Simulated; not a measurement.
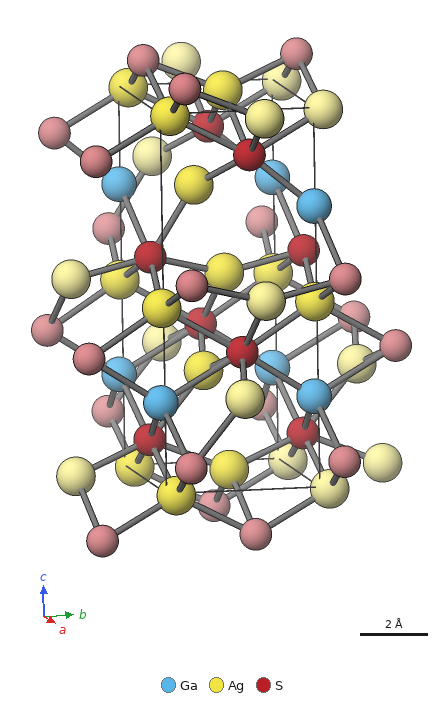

*The structure (ball-and-stick view of the cell of the calculation, seen slightly off an axis; neighbours outside the cell are drawn fainter).*

**Single-point calculation of GaAg₃S₂**

GaAg₃S₂ (P1, 12 atoms in the cell), computed with DFT PBE, scalar-relativistic, plane waves, PAW, no spin polarisation.

The structure was made by a generator, so it may or may not be a known phase. Figures and captions count atoms from 1; the log counts them from 0 in places.

**The input**
```yaml
crystal:
  lattice:
    - [4.641483551, 0.0, 0.0]
    - [-0.1148923006, 4.837643462, 0.0]
    - [-0.7115096243, -0.1724953291, 11.5291025948]
  atoms:
    - { symbol: Ga, position: [0.9892481613, 0.9752463518, 0.2387114889] }
    - { symbol: Ga, position: [0.0608005147, 0.9765808364, 0.7454355505] }
    - { symbol: Ag, position: [0.4846730353, 0.392368954, 0.2789720722] }
    - { symbol: Ag, position: [0.5869196025, 0.3222768917, 0.7770526178] }
    - { symbol: Ag, position: [0.5298179584, 0.5372256503, 0.018560109] }
    - { symbol: Ag, position: [0.448417353, 0.5488877079, 0.5317413555] }
    - { symbol: Ag, position: [0.9441045276, 0.0783236307, 0.9893877794] }
    - { symbol: Ag, position: [0.977333371, 0.9939930386, 0.4869403611] }
    - { symbol: S, position: [0.0048777646, 0.5757607864, 0.8830508441] }
    - { symbol: S, position: [0.0045905628, 0.5078256462, 0.3640174506] }
    - { symbol: S, position: [0.4618210659, 0.0395165936, 0.1007946967] }
    - { symbol: S, position: [0.507396083, 0.0519939123, 0.5853356743] }
basis:
  ecutwfc: 420
kpoints:
  mp_grid: { grid: [4, 4, 2] }
hamiltonian:
  xc: pbe
scf:
  occupations: { method: gaussian, width: 0.1 }
  lower_state_search: "off"
output:
  forces: true
  stress: true
  eigenvalues: true
```

Run on 1 thread of AMD EPYC (Zen 3), 16 GiB of memory available, shared host.

Run as:
```bash
dft run input.yaml --threads 1 --pin off --max-ram 2560MiB --backend cpu --events-out ev --progress --plain --runs-dir out
```

**What the program printed**
```
Engine: dft, x86_64-unknown-linux-gnu
Pseudopotentials: kind: paw
Pseudopotential: Ga, paw, valence charge 13, recommended cutoff 420 eV (normal), Ga.paw
Pseudopotential: Ag, paw, valence charge 19, recommended cutoff 420 eV (normal), Ag.paw
Pseudopotential: S, paw, valence charge 6, recommended cutoff 420 eV (normal), S.paw
Functional definition: PBE
  parameter kappa = 0.804
  parameter beta = 0.06672455060314922
  exchange = pbe_x(kappa = kappa, mu = beta*pi^2/3)
  correlation = pbe_c(beta = beta)
Crystal: 12 atoms, lattice volume = 258.873 Å³
Basis set: ecut = 420 eV, 5051 PW (Γ), exchange–correlation on 64×72×160 points (8 copies of the dense FFT grid, shifted against one another)
Bands: 99, of which v1, the nominal top of the filled ones, is band 82 counted from 1 (81 counted from 0)
Symmetry: 1 space group operations
Space group: P1 (ITA 1), of the structure as read, at distance tolerance 6.4e-5 Å
k-points: 20 of 32 (time reversal used)
Non-local potential: Ga, projectors of the file, l = 0: 2, l = 1: 2, l = 2: 3, l = 3: 1
Non-local potential: Ag, projectors of the file, l = 0: 3, l = 1: 2, l = 2: 2, l = 3: 1
Non-local potential: S, projectors of the file, l = 0: 2, l = 1: 2, l = 2: 2
PAW form: soft (Blöchl's): semilocal exchange-correlation on the pseudo side does not see the compensation charge
PAW one-centre angular grid: Ga, 590 points (default); XC on 64 Gauss nodes
PAW one-centre angular grid: Ag, 590 points (default); XC on 64 Gauss nodes
PAW one-centre angular grid: S, 110 points (default); XC on 64 Gauss nodes
Initial density: superposition of atomic densities (neutral atoms: chi_scale 0, normalization atom), corrected by the library's trained network
Initial wavefunctions: pseudopotential atomic-orbital guess
Functional: x = pbe(κ = 0.804, μ = 0.2195149727645171), c = pbe(β = 0.06672455060314922)
SCF iter   1: F=—  HF=-56717.450185 eV  |F-HF|=—  |Δ(HF+E_count)|=         —  Δρ=2.69e-3  dr2=4.08e-2  ethr=1.77e-3  ⟨swp⟩=5.2  Hψ=6397  notcnv=0  defer=31
preconditioner: auto → LDOS  [metal: Δε(μ)=0.031 eV  Ē_g=10.211 eV  σ=0.100 eV  W_gap=0.17  n_scr=66 (ndim 8)  ℏωp=24.9 eV  f_vac=0.064  D(μ)=0.90/eV (n_scr^D=2)  β→1.0]
SCF iter   2: F=—  HF=-56717.455160 eV  |F-HF|=—  |Δ(HF+E_count)|=   4.98e-3  Δρ=2.16e-3  dr2=4.57e-2  ethr=2.49e-5  ⟨swp⟩=2.0  Hψ=3239  notcnv=0  defer=50
SCF iter   3: F=—  HF=-56717.448271 eV  |F-HF|=—  |Δ(HF+E_count)|=   6.89e-3  Δρ=1.03e-3  dr2=5.99e-3  ethr=2.49e-5  ⟨swp⟩=2.0  Hψ=2674  notcnv=0  defer=50
SCF iter   4: F=—  HF=-56717.447126 eV  |F-HF|=—  |Δ(HF+E_count)|=   1.14e-3  Δρ=2.58e-4  dr2=2.84e-4  ethr=3.65e-6  ⟨swp⟩=2.0  Hψ=2614  notcnv=0  defer=3
automatic band count: iteration 4 solves 95 bands in place of 99: the levels show a gap, and the empty bands left out lie too high to hold charge; the band table lists the bands solved (type scf.n_extra_bands for more)
SCF iter   5: F=—  HF=-56717.447066 eV  |F-HF|=—  |Δ(HF+E_count)|=   6.00e-5  Δρ=5.50e-5  dr2=1.07e-5  ethr=1.73e-7  ⟨swp⟩=2.0  Hψ=3295  notcnv=0  defer=3
SCF iter   6: F=—  HF=-56717.447302 eV  |F-HF|=—  |Δ(HF+E_count)|=   2.35e-4  Δρ=2.17e-5  dr2=1.92e-6  ethr=6.53e-9  ⟨swp⟩=2.0  Hψ=3421  notcnv=0  defer=3
SCF iter   7: F=—  HF=-56717.447302 eV  |F-HF|=—  |Δ(HF+E_count)|=   6.98e-8  Δρ=6.68e-6  dr2=1.62e-7  ethr=1.17e-9  ⟨swp⟩=2.0  Hψ=2650  notcnv=0  defer=3
SCF iter   8: F=-56717.447302 eV  HF=-56717.447302 eV  |F-HF|=1.01e-9  |Δ(HF+E_count)|=   7.36e-8  Δρ=2.95e-6  dr2=2.37e-8  ethr=6.10e-11  ⟨swp⟩=8.8  Hψ=7461  notcnv=0
SCF 1 converged in 8 iterations: F = -56717.447302 eV  dr2 = 2.37e-8
  greatest PAW one-centre occupation: 1.000 electrons in one spin orbital (limit 2), on the Ag atom at site 3 (counted from 0), in its partial waves of l = 0
SCF converged after 8 iterations
Free energy (F): -56717.447302 eV
Harris-Foulkes:  -56717.447302 eV  (|F-HF|=1.01e-9)
Internal energy: -56717.442535 eV  (E = F + TS)
E sigma→0 (E₀):  -56717.444919 eV
Entropy (-TS):   -0.004767 eV (-0.397 meV/atom)
Fermi energy:    9.855425 eV
--- Per-component energies (eV) ---
  E_band       = -2240.204595
  E_kinetic    = 3813.441152
  E_local      = -22945.858804  (includes V_loc(G=0)·N_el)
  E_nonlocal   = 1446.595838
  E_hartree    = 10307.159542
  E_xc         = -1628.855642
  E_vxc        = -1864.531553  (∫ρ·V_xc dr)
  E_paw        = -29787.574019  (= ΣΔE_a)
  E_vpaw       = -3304.155031  (= ΣTr[D̂ρ^β])
  E_aug_tail   = 0.001652  (compensation charges beyond the density's cutoff)
  E_ewald      = -17922.352256
  E_smearing   = -0.004767  (= −TS)
  E_closure    = -0.000000  (closes the sum)
  Σ components = -56717.447302   (vs F -56717.447302, Δ=0.00e0)
--- Forces (eV/Å), atoms counted from 1 ---
  atom   1  Ga    -0.02190065    -0.00573789    -0.03635079
  atom   2  Ga     0.02188388     0.00821789     0.01866001
  atom   3  Ag     0.08274783    -0.05161273    -0.02819702
  atom   4  Ag    -0.11637177    -0.00732810     0.00193821
  atom   5  Ag    -0.00984297     0.01682227     0.02252010
  atom   6  Ag    -0.02634262     0.00304917     0.02408801
  atom   7  Ag    -0.04059480    -0.04813993     0.02214821
  atom   8  Ag     0.02311703     0.01143681     0.02662245
  atom   9  S     -0.01321687    -0.01382264    -0.05163867
  atom  10  S     -0.08606817    -0.02181314     0.00813497
  atom  11  S     -0.00496462     0.05990236    -0.02994838
  atom  12  S      0.19154782     0.04903759     0.02203388
  max |Σ_I F_I| component: 1.17e-5 eV/Å
--- Stress (GPa, compression-positive) ---
        0.160795      -0.044734      -0.326486
       -0.044734      -0.074236      -0.214839
       -0.326486      -0.214839       0.417850
  P = ⅓ Tr σ = 0.1681 GPa (1.681 kbar)
--- Band table (eV; the first three rows and the last of 20) ---
  k-point 0: bands = ["-82.3283", "-81.9729", "-81.9361", "-81.9345", "-81.9276", "-81.7740", "-45.8553", "-45.8211", "-45.7962", "-45.5226", "-45.4908", "-45.4890", "-45.4856", "-45.4462", "-45.4387", "-45.4323", "-45.4278", "-45.4235", "-45.4090", "-45.3891", "-45.3810", "-45.3072", "-45.2831", "-45.2494", "-5.1312", "-5.1109", "-5.1072", "-5.0905", "-5.0824", "-4.9092", "-4.8700", "-4.8670", "-4.8619", "-4.8582", "-3.8780", "-3.5327", "-3.2877", "-3.0459", "2.9985", "3.3604", "3.7007", "4.1146", "4.1764", "4.2728", "4.3446", "4.4183", "4.6039", "4.6359", "4.6948", "4.8427", "4.9797", "5.0307", "5.1301", "5.1418", "5.2317", "5.3706", "5.4853", "5.5517", "5.5912", "5.6467", "5.7165", "5.7812", "5.8462", "5.9780", "6.0312", "6.0587", "6.2372", "6.3192", "6.3825", "6.5490", "6.6281", "6.6521", "6.9254", "7.1513", "7.2155", "7.7249", "7.8193", "8.0764", "8.3554", "8.7305", "9.0009", "9.1142", "9.8067", "10.1525", "10.3139", "11.2960", "11.5018", "12.3897", "12.8647", "12.9184", "13.1914", "13.6525", "13.7165", "14.5792", "15.3792"]
  k-point 1: bands = ["-82.3283", "-81.9729", "-81.9361", "-81.9345", "-81.9276", "-81.7740", "-45.8553", "-45.8211", "-45.7962", "-45.5226", "-45.4908", "-45.4890", "-45.4856", "-45.4462", "-45.4387", "-45.4323", "-45.4278", "-45.4235", "-45.4090", "-45.3891", "-45.3810", "-45.3072", "-45.2831", "-45.2494", "-5.1312", "-5.1109", "-5.1072", "-5.0905", "-5.0824", "-4.9093", "-4.8700", "-4.8670", "-4.8619", "-4.8582", "-3.8644", "-3.5798", "-3.2267", "-3.0734", "2.9989", "3.3660", "3.7018", "4.0762", "4.1669", "4.2702", "4.4041", "4.4062", "4.5668", "4.5999", "4.7574", "4.8798", "4.9638", "5.0331", "5.0969", "5.2107", "5.3103", "5.3402", "5.4689", "5.5082", "5.5806", "5.6668", "5.7337", "5.8135", "5.8179", "5.8747", "5.9719", "6.0539", "6.2410", "6.3178", "6.4329", "6.5216", "6.6252", "6.6675", "7.0512", "7.1410", "7.2500", "7.3219", "8.0165", "8.3415", "8.4949", "8.5352", "8.9473", "9.0995", "9.8366", "10.2145", "10.5058", "10.6974", "12.0396", "12.2057", "12.6523", "12.8866", "13.2001", "13.3145", "13.9361", "14.3948", "15.5793"]
  k-point 2: bands = ["-82.3283", "-81.9728", "-81.9362", "-81.9345", "-81.9276", "-81.7740", "-45.8553", "-45.8211", "-45.7962", "-45.5226", "-45.4906", "-45.4892", "-45.4856", "-45.4462", "-45.4378", "-45.4323", "-45.4279", "-45.4244", "-45.4090", "-45.3889", "-45.3811", "-45.3073", "-45.2833", "-45.2494", "-5.1326", "-5.1121", "-5.1090", "-5.0890", "-5.0819", "-4.9036", "-4.8747", "-4.8696", "-4.8632", "-4.8582", "-3.7562", "-3.4353", "-3.2179", "-3.0576", "2.8551", "3.2242", "3.6390", "3.9519", "4.1418", "4.2215", "4.2666", "4.4103", "4.5089", "4.5712", "4.6468", "4.7755", "4.9575", "5.1235", "5.1785", "5.2439", "5.2649", "5.3548", "5.4190", "5.4763", "5.5406", "5.5948", "5.6604", "5.7914", "5.8110", "5.8699", "5.9336", "5.9846", "6.0357", "6.1107", "6.1456", "6.2653", "6.5078", "6.5872", "7.1654", "7.2432", "7.4622", "7.6982", "8.0391", "8.2295", "8.4031", "8.5897", "8.8364", "9.0651", "10.3075", "10.6910", "11.1852", "11.3959", "12.2410", "12.5069", "12.6538", "13.1273", "13.2611", "13.4298", "14.3124", "14.6337", "14.8188"]
  k-point 19: bands = ["-82.3283", "-81.9728", "-81.9362", "-81.9345", "-81.9276", "-81.7740", "-45.8553", "-45.8212", "-45.7962", "-45.5232", "-45.4906", "-45.4893", "-45.4856", "-45.4463", "-45.4341", "-45.4324", "-45.4291", "-45.4275", "-45.4094", "-45.3892", "-45.3801", "-45.3072", "-45.2832", "-45.2491", "-5.1331", "-5.1197", "-5.1079", "-5.0948", "-5.0789", "-4.8917", "-4.8889", "-4.8713", "-4.8674", "-4.8613", "-3.4626", "-3.1234", "-3.0802", "-2.9749", "2.6272", "2.6536", "3.3312", "3.7179", "3.9936", "4.3094", "4.3703", "4.4264", "4.6707", "4.8094", "4.9535", "5.0347", "5.0986", "5.1336", "5.2379", "5.2671", "5.3247", "5.4102", "5.4543", "5.4773", "5.5695", "5.5882", "5.6147", "5.6331", "5.6891", "5.7060", "5.8450", "5.8836", "5.9744", "6.0803", "6.1156", "6.3774", "6.4965", "6.6209", "6.6520", "6.6689", "6.7756", "6.8075", "7.0067", "7.0729", "7.5339", "7.7074", "9.2684", "9.8302", "10.5400", "11.2032", "11.2237", "11.6725", "12.7282", "13.0304", "13.3149", "13.6654", "14.0797", "14.3674", "14.4119", "14.7742", "15.1381"]
```

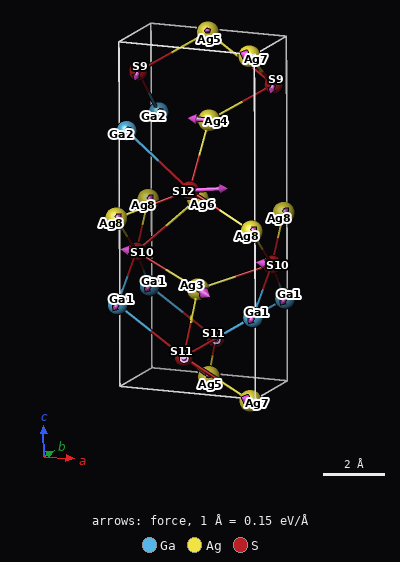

*Forces on the atoms as pink arrows (ball-and-stick view of the cell of the calculation, seen slightly off an axis; atoms are numbered from 1 in the order of the input).*

The largest act on S12 (0.20 eV/Å); Ag4 (0.12 eV/Å); Ag3 (0.10 eV/Å); S10 (0.09 eV/Å), among others. The geometry is not a stationary point of this energy.

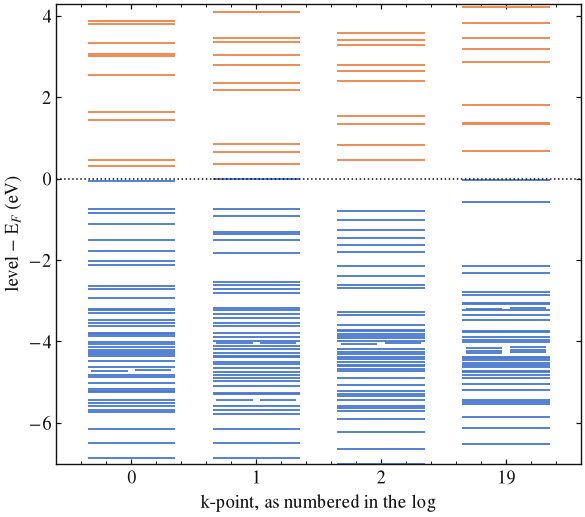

*Kohn–Sham levels near the Fermi level (dotted) at the few k-points that the log prints; levels within 0.02 eV of each other stand side by side.*

The system is metallic on the full mesh.

**Key numbers**

| quantity | value |
| --- | --- |
| outcome | converged |
| space group (tolerance 0.01 Å) | P1 (1) |
| electrons treated | 164 |
| free energy | −56717.4473 eV |
| Fermi energy | 9.855 eV |
| gap on the k-point mesh | none (metallic) |
| pressure | 0.17 GPa |
| largest force (length of the vector) | 0.199 eV/Å |
| wall time | 25 s |
| peak memory | 0.74 GiB |
